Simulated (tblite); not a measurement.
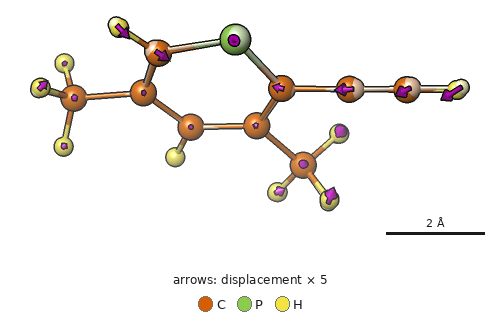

This is a relaxation of C9H9P. The starting structure is drawn faded, the final one solid; purple arrows show the displacements, magnified 5 times. The two geometries are superimposed by the best rigid fit.

The picture is a ball-and-stick view, seen from a free direction.

The calculation used GFN2-xTB geometry optimisation, gas phase (tblite). 

Which element moves most?

Hydrogen: up to 0.13 Å, against 0.09 Å for carbon.

Describe the change and its energy.

The largest move after the best rigid fit is that of an H atom, 0.13 Å. Largest moves by element: H 0.13 Å, C 0.09 Å, P 0.08 Å. Among the contacts that change: C–P 1.830 → 1.730 Å, C–P 1.825 → 1.750 Å, C–C 1.447 → 1.413 Å, C–C 1.414 → 1.385 Å. Among the angles between lasting bonds that change: H–C–H 110.2° → 107.2°, P–C–C 123.6° → 126.3°, C–C–C 121.6° → 119.1°. After 46 geometry steps the energy has fallen by 32.5 kJ/mol.

Cost: the GFN2-xTB geometry optimisation behind this (19 atoms in its input) took 0.3 s of wall time on one thread of Arm Neoverse V2, with a peak memory of 0.18 GiB. The host was shared, so the time is rough.
